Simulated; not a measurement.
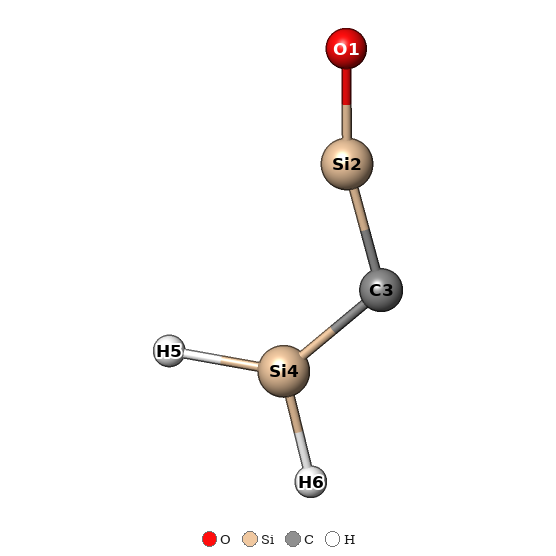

Numbered structure. The geometry was computed by an optimisation with PBE-D4/def2-SVP. No frequency run is at hand to confirm it as a minimum.

Give the bond lengths.

```
  bond  length (Å)
O1–Si2       1.547
Si2–C3       1.721
C3–Si4       1.729
Si4–H5       1.506
Si4–H6       1.500
```

The calculation behind this (6 atoms in its input) needed 10 s of wall time on 2 threads of Arm Neoverse V2. The host was shared with other jobs. The program was a development build.
